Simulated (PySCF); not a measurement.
# [AlH3]− (SMILES [AlH3-]): USVWN5/SBKJC (core potential)

What is the energy change on altering one bond length of [AlH3]− at USVWN5/SBKJC (core potential)? Input form: a Python script.

Program for the calculation: PySCF 2.14.0.

8 further runs of the same task are left out: 8 set aside as unsound or not needed.

## Step 1: The molecule

[AlH3]− has 4 atoms, charge -1, and is taken as a doublet. SMILES: `[AlH3-]`. Geometry: a GFN2-xTB relaxation, a rough one for these elements and not checked as a minimum.

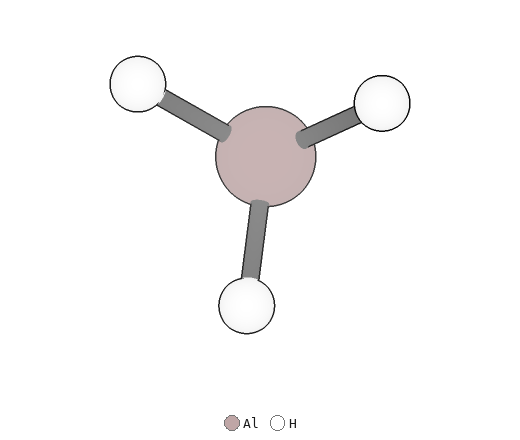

Viewed from a chosen angle; aluminium light grey, hydrogen white.

## Step 2: The energy at USVWN5/SBKJC (core potential)

calc.py

```python
from pyscf import gto, dft

system = gto.M(
    atom='Al -0.161060 0.455350 -0.307260; H 0.471920 0.754070 1.224440; H -1.350110 -0.683860 0.050500; H 1.039250 -0.525560 -0.967690',
    verbose=3,
    charge=-1,
    spin=1,
    ecp={'Al': 'sbkjc'},
    basis='sbkjc',
    max_memory=1860,
)

calc0 = dft.UKS(system, xc='svwn')
calc0.conv_tol = 1e-10
calc0.grids.level = 5
calc0.kernel()
if not calc0.converged:
    calc0 = calc0.newton().run(calc0.mo_coeff, calc0.mo_occ)

energy = calc0.e_tot
print('Final energy', energy)
```

On the command line:

```console
OMP_NUM_THREADS=1 python calc.py
```

Log:

```text
converged SCF energy = -3.68581170161695  <S^2> = 0.75123911  2S+1 = 2.0012387
Final energy -3.685811701616946
```

It took 1.5 s on 1 thread of Arm Neoverse V1, shared host; peak memory 0.13 GiB.

## Step 3: The distorted shape, same level

job.py

```python
from pyscf import gto, dft

mol = gto.M(
    atom='''
Al     0.433478     1.024968    -0.486144
H      1.066458     1.323688     1.045556
H     -1.350110    -0.683860     0.050500
H      1.633788     0.044058    -1.146574
''',
    charge=-1,
    ecp={'Al': 'sbkjc'},
    spin=1,
    basis='sbkjc',
    max_memory=1860,
    verbose=4,
)

myscf = dft.UKS(mol)
myscf.xc = 'svwn'
myscf.grids.level = 5
myscf.conv_tol = 1e-10
myscf.kernel()
if not myscf.converged:
    myscf = myscf.newton().run(myscf.mo_coeff, myscf.mo_occ)

e_tot = myscf.e_tot
print('E = %.10f Eh' % e_tot)
```

On the command line:

```console
OMP_NUM_THREADS=1 python job.py
```

Log:

```text
PySCF version 2.14.0

[INPUT] num. atoms = 4
[INPUT] num. electrons = 7
[INPUT] charge = -1
[INPUT] spin (= nelec alpha-beta = 2S) = 1
[INPUT] symmetry False subgroup None
[INPUT] Mole.unit = angstrom
[INPUT] Symbol           X                Y                Z      unit          X                Y                Z       unit  Magmom
[INPUT]  1 Al     0.433478000000   1.024968000000  -0.486144000000 AA    0.819154701024   1.936908806443  -0.918679017101 Bohr   0.0
[INPUT]  2 H      1.066458000000   1.323688000000   1.045556000000 AA    2.015313543351   2.501407794373   1.975814487896 Bohr   0.0
[INPUT]  3 H     -1.350110000000  -0.683860000000   0.050500000000 AA   -2.551338138037  -1.292308107545   0.095431169291 Bohr   0.0
[INPUT]  4 H      1.633788000000   0.044058000000  -1.146574000000 AA    3.087411865601   0.083257553596  -2.166710841547 Bohr   0.0

nuclear repulsion = 3.0374859048526
number of shells = 10
number of NR pGTOs = 25
number of NR cGTOs = 14
basis = sbkjc
ecp = {'Al': 'sbkjc'}

[... 85 lines left out ...]
converged SCF energy = -3.64427417035938  <S^2> = 0.75106532  2S+1 = 2.001065
E = -3.6442741704 Eh
```

Run time: 1.8 s. Hardware: 1 thread of Arm Neoverse V1, shared host; peak memory 0.13 GiB.

## Step 4: Outcome

Level: USVWN5/SBKJC (core potential).

```
                                                          quantity        value
                                         first shape: total energy  -3.68581 Eh
                   first shape: HOMO energy (highest over α and β)      1.38 eV
                    first shape: LUMO energy (lowest over α and β)      2.40 eV
                                                 first shape: ⟨S²⟩        0.751
                                     distorted shape: total energy  -3.64427 Eh
               distorted shape: HOMO energy (highest over α and β)      0.95 eV
                distorted shape: LUMO energy (lowest over α and β)      1.89 eV
                                             distorted shape: ⟨S²⟩        0.751
energy change with the Al1–H3 bond stretched from 1.685 to 2.528 Å     1.130 eV
```

What this shows: With the Al1–H3 bond stretched from 1.685 to 2.528 Å the energy rises by 1.13 eV (26 kcal/mol). The first shape isn't relaxed at this level, so the change isn't measured from a minimum. Mulliken charges (first shape) run from -0.52 on Al1 to -0.16 on H2. The HOMO (first shape) lies at positive energy, 1.38 eV, as semi-local functionals often give for anions; only total energies tell whether the electron is bound. Mulliken charges (distorted shape) run from -0.48 on Al1 to -0.17 on H2. The HOMO (distorted shape) lies at positive energy, 0.95 eV, as semi-local functionals often give for anions; only total energies tell whether the electron is bound.
